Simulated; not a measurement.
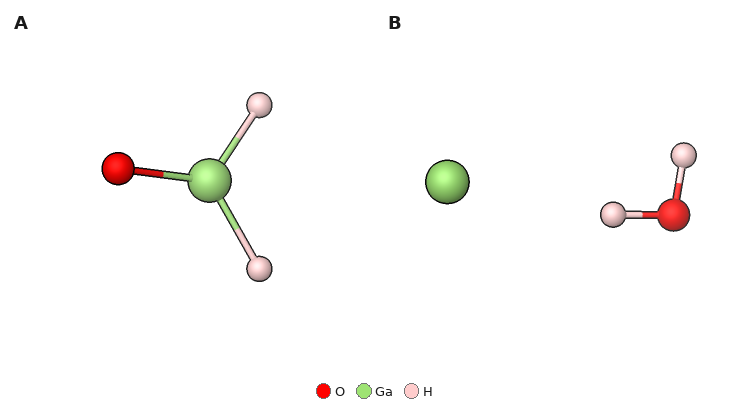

2 stationary structures of one formula. Charge −1, singlet. Geometries: PBE0-D4/def2-TZVPD. Electronic energies: RHF-CCSD(T) (frozen core)/def2-TZVPPD, without zero-point energy. No frequency run is at hand to confirm each as a minimum.

**Which is lowest in energy, and by how much?**

A is lowest (C2v); B lies 1.623 eV above it.

Of two timed runs behind this (CCSD(T)/def2-TZVPPD; inputs of 4 atoms), the shorter took 4.3 s of wall time and the longer 48 s, on 2 threads of Arm Neoverse V2. The hosts were shared, so the times are rough. The program was a development build.
